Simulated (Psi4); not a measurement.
# One shape, several levels: quartet CIF2

We compute a comparison of 4 runs (U-revPBE/def2-SVP, UBLYP/def2-SVP, UPBE/def2-SVP, UTPSS/def2-SVP) of quartet CIF2. 

The calculation is run with Psi4 1.11.

6 further runs of the same task are left out: 5 that didn't finish, 1 set aside as unsound or not needed.

## Step 1: Starting point

CIF2: 4 atoms, total charge 0, spin state quartet. SMILES of the parent species: `F[C](F)I`. The shape is that of a PBE0-D4/def2-TZVP optimisation. That shape belongs to the parent species and isn't relaxed for this state.

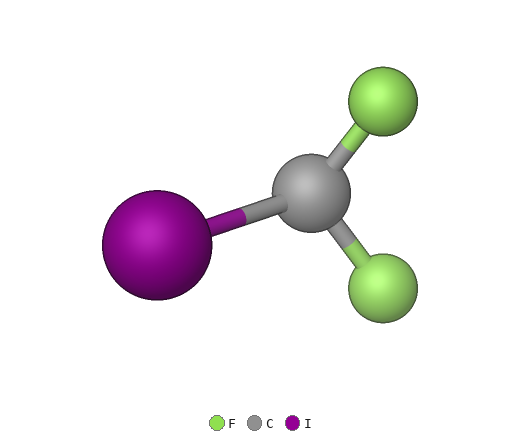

Viewed from a chosen angle; fluorine green, carbon grey, iodine purple.

## Step 2: The energy at U-revPBE/def2-SVP (core potential) (run 1)

Input file run.py:

```python
import psi4

psi4.set_memory(1600000000)
psi4.set_num_threads(1)
psi4.set_output_file('psi4.out', False)

m = psi4.geometry("""
0 4
F      2.28940320     0.15949288     1.22057410
C     -0.09939959    -0.18746083     0.64212894
F     -0.47772276    -2.56133479     0.02343260
I     -1.60740104     2.47535225    -1.92468606
units bohr
symmetry c1
no_reorient
no_com
""")

psi4.set_options({
    'basis': 'def2-SVP',
    'reference': 'uks',
    'puream': True,
    'e_convergence': 1e-09,
    'd_convergence': 1e-08,
    'scf_type': 'pk',
    'dft_radial_points': 99,
    'dft_spherical_points': 590,
    'maxiter': 200,
})

result, w = psi4.energy('REVPBE', molecule=m, return_wfn=True)
psi4.oeprop(w, 'LOWDIN_CHARGES', 'WIBERG_LOWDIN_INDICES', 'QUADRUPOLE')
print('E =', round(result, 9))
```

Started as:

```console
$ python run.py
```

psi4.out:

```text
[...]
    !!!  WARNING: ECP capability is in beta. Please check occupations closely.  !!!
[...]
  Running in c1 symmetry.
[...]
  Nuclear repulsion =  182.572060106034002
[...]
  Multiplicity = 4
[...]
  Nalpha       = 26
  Nbeta        = 23
[...]
    Number of basis functions: 68
[...]
   @UKS iter   1:  -534.78469345758333   -2.28573e+00   8.60234e-03 DIIS/ADIIS
[...]
   @UKS iter  16:  -535.01690050793309   -1.25056e-12   3.75108e-09 DIIS
[...]
   @S^2 Observed:                3.754064863E+00
[...]
    Orbital Energies [Eh]
    ---------------------
    Alpha Occupied:
       1A    -24.295768     2A    -24.295752     3A    -10.002470
       4A     -6.670465     5A     -4.742444     6A     -4.729113
       7A     -4.720274     8A     -1.879153     9A     -1.877046
      10A     -1.869656    11A     -1.858750    12A     -1.858025
      13A     -1.158031    14A     -1.096522    15A     -0.715169
      16A     -0.581357    17A     -0.497443    18A     -0.466486
      19A     -0.450727    20A     -0.373911    21A     -0.353320
      22A     -0.345866    23A     -0.317821    24A     -0.285818
      25A     -0.173608    26A     -0.067813
    Alpha Virtual:
[...]
  @UKS Final Energy:  -535.01690050793309
   => Energetics <=
    Nuclear Repulsion Energy =            182.5720601060340016
    One-Electron Energy =               -1210.2159351839177361
    Two-Electron Energy =                 541.1916000882748676
    DFT Exchange-Correlation Energy =     -48.5646255183243625
    Empirical Dispersion Energy =           0.0000000000000000
    VV10 Nonlocal Energy =                  0.0000000000000000
    Total Energy =                       -535.0169005079330873
[...]
 Multipole Moments:
 ------------------------------------------------------------------------------------
     Multipole            Electronic (a.u.)      Nuclear  (a.u.)        Total (a.u.)
 ------------------------------------------------------------------------------------
 L = 1.  Multiply by 2.5417464519 to convert [e a0] to [Debye]
 Dipole X            :         24.2478894          -24.4762996           -0.2284102
 Dipole Y            :        -38.7737008           39.1424641            0.3687633
 Dipole Z            :         32.7580320          -33.0683176           -0.3102856
 Magnitude           :                                                    0.5333242
 L = 2.  Multiply by 1.3450342976 to convert [e a0^2] to [Debye ang]
 Quadrupole XX       :       -144.5795267          113.8790087          -30.7005180
 Quadrupole XY       :         85.9963222          -85.0615304            0.9347917
[...]
```

The script printed:

```text
E = -535.016900508
```

It took 9.9 s on 1 thread of Intel Xeon 6975P-C (Granite Rapids), shared host; peak memory 0.62 GiB.

## Step 3: Energy and forces at UBLYP/def2-SVP (core potential) (run 2)

Input file job.dat:

```
memory 1600 MB

molecule system {
  0 4
  F      1.211500     0.084400     0.645900
  C     -0.052600    -0.099200     0.339800
  F     -0.252800    -1.355400     0.012400
  I     -0.850600     1.309900    -1.018500
  units angstrom
  symmetry c1
  no_reorient
  no_com
}

set reference uks
set puream true
set e_convergence 1e-09
set d_convergence 1e-06
set scf_type pk
set dft_radial_points 99
set dft_spherical_points 590
set maxiter 100
set soscf true
set soscf_start_convergence 0.001

e_tot, wfn = gradient("blyp/def2-SVP", return_wfn=True)
oeprop(wfn, "LOWDIN_CHARGES", "MAYER_INDICES", "DIPOLE", title="BLYP")
```

Started as:

```console
$ psi4 job.dat job.out -n 1
```

job.out, shortened:

```text
[...]
    !!!  WARNING: ECP capability is in beta. Please check occupations closely.  !!!
[...]
  Running in c1 symmetry.
[...]
  Nuclear repulsion =  182.572059995854886
[...]
  Multiplicity = 4
[...]
  Nalpha       = 26
  Nbeta        = 23
[...]
    Number of basis functions: 68
[...]
   @UKS iter   1:  -534.73608401838715   -2.28743e+00   8.57113e-03 ADIIS/DIIS
[...]
   @UKS iter  14:  -534.96638336797514   -2.82284e-10   1.04918e-07 SOKS, nmicro=conv
[...]
   @S^2 Observed:                3.753535236E+00
[...]
  @UKS Final Energy:  -534.96638336797514
   => Energetics <=
    Nuclear Repulsion Energy =            182.5720599958548860
    One-Electron Energy =               -1210.2841057551670474
    Two-Electron Energy =                 541.2702575255589181
    DFT Exchange-Correlation Energy =     -48.5245951342219328
    Empirical Dispersion Energy =           0.0000000000000000
    VV10 Nonlocal Energy =                  0.0000000000000000
    Total Energy =                       -534.9663833679751406
[...]
  -Total Gradient:
     Atom            X                  Y                   Z
    ------   -----------------  -----------------  -----------------
       1       -0.045949693615    -0.011320014474    -0.018639452349
       2       -0.014166420020     0.040374325215    -0.059075321281
       3        0.014539092923     0.048173199698     0.007532217712
       4        0.045589709747    -0.077229991495     0.070158869605
[...]
 Multipole Moments:
 ------------------------------------------------------------------------------------
     Multipole            Electronic (a.u.)      Nuclear  (a.u.)        Total (a.u.)
 ------------------------------------------------------------------------------------
 L = 1.  Multiply by 2.5417464519 to convert [e a0] to [Debye]
 Dipole X            :         24.2169772          -24.4762997           -0.2593225
 Dipole Y            :        -38.7491030           39.1424642            0.3933611
 Dipole Z            :         32.7736275          -33.0683175           -0.2946900
 Magnitude           :                                                    0.5557188
[...]
```

It took 39 s on 1 thread of Intel Xeon 6975P-C (Granite Rapids), shared host; peak memory 0.61 GiB.

Run 3 isn't shown in full; the table further down has it.

## Step 4: Energy and gradient at UTPSS/def2-SVP (core potential) (run 4)

Input file job.in:

```
memory 1600 mb

molecule {
  0 4
  F      1.211500     0.084400     0.645900
  C     -0.052600    -0.099200     0.339800
  F     -0.252800    -1.355400     0.012400
  I     -0.850600     1.309900    -1.018500
  units angstrom
  symmetry c1
  no_reorient
  no_com
}

set {
  reference uks
  puream true
  e_convergence 1e-09
  d_convergence 1e-08
  scf_type pk
  dft_radial_points 99
  dft_spherical_points 590
  maxiter 200
}

result, w = gradient('tpss/def2-SVP', return_wfn=True)
oeprop(w, 'QUADRUPOLE', 'DIPOLE', 'MAYER_INDICES')
```

Started as:

```console
$ psi4 -n 1 job.in job.out
```

job.out, shortened:

```text
[...]
    !!!  WARNING: ECP capability is in beta. Please check occupations closely.  !!!
[...]
  Running in c1 symmetry.
[...]
  Nuclear repulsion =  182.572059995854886
[...]
  Multiplicity = 4
[...]
  Nalpha       = 26
  Nbeta        = 23
[...]
    Number of basis functions: 68
[...]
   @UKS iter   1:  -534.79025025196370   -2.39274e+00   7.54059e-03 ADIIS/DIIS
[...]
   @UKS iter  16:  -534.95896457634194   -3.18323e-12   7.64766e-09 DIIS
[...]
   @S^2 Observed:                3.755107014E+00
[...]
  @UKS Final Energy:  -534.95896457634194
   => Energetics <=
    Nuclear Repulsion Energy =            182.5720599958548860
    One-Electron Energy =               -1210.1642692744803753
    Two-Electron Energy =                 541.1483027778119776
    DFT Exchange-Correlation Energy =     -48.5150580755285148
    Empirical Dispersion Energy =           0.0000000000000000
    VV10 Nonlocal Energy =                  0.0000000000000000
    Total Energy =                       -534.9589645763419412
[...]
  -Total Gradient:
     Atom            X                  Y                   Z
    ------   -----------------  -----------------  -----------------
       1       -0.040035743491    -0.011820483911    -0.018887952856
       2       -0.017537410361     0.039133729094    -0.048462803870
       3        0.015519374657     0.042816854559     0.005150613126
       4        0.042073020906    -0.070129393032     0.062154082685
[...]
 Multipole Moments:
 ------------------------------------------------------------------------------------
     Multipole            Electronic (a.u.)      Nuclear  (a.u.)        Total (a.u.)
 ------------------------------------------------------------------------------------
 L = 1.  Multiply by 2.5417464519 to convert [e a0] to [Debye]
 Dipole X            :         24.2217636          -24.4762997           -0.2545360
 Dipole Y            :        -38.7451283           39.1424642            0.3973359
 Dipole Z            :         32.7534775          -33.0683175           -0.3148400
 Magnitude           :                                                    0.5672641
 L = 2.  Multiply by 1.3450342976 to convert [e a0^2] to [Debye ang]
 Quadrupole XX       :       -144.6193498          113.8790090          -30.7403409
 Quadrupole XY       :         85.9685101          -85.0615304            0.9069797
[...]
```

Run time: 23 s. Hardware: 1 thread of Intel Xeon 6975P-C (Granite Rapids), shared host; peak memory 1.2 GiB.

## Step 5: The series

```csv
run,level,task,density convergence threshold,energy (Eh),dipole moment (D),HOMO energy (eV),⟨S²⟩,wall time
1,U-revPBE/def2-SVP (core potential),energy,1e-08,-535.016901,1.36,-1.85,3.754,9.9 s
2,UBLYP/def2-SVP (core potential),gradient,1e-06,-534.966383,1.41,-1.68,3.754,39 s
3,UPBE/def2-SVP (core potential),energy,1e-08,-534.808259,1.35,-1.88,3.754,9.9 s
4,UTPSS/def2-SVP (core potential),gradient,1e-08,-534.958965,1.44,-2.07,3.755,23 s
```

## Step 6: What came out

| quantity | value |
| --- | --- |
| run 4: total energy | -534.95896 Eh |
| run 4: dipole moment | 1.44 D |
| run 4: HOMO energy (highest over α and β) | -2.07 eV |
| run 4: ⟨S²⟩ | 3.755 |
| run 4: largest force on an atom | 5.282 eV/Å |

The dipole moment (its size) runs from 1.35 D (UPBE/def2-SVP) to 1.44 D (UTPSS/def2-SVP). Totals of different functionals can't be ranked against each other. All runs together took 82 s, the longest 39 s.
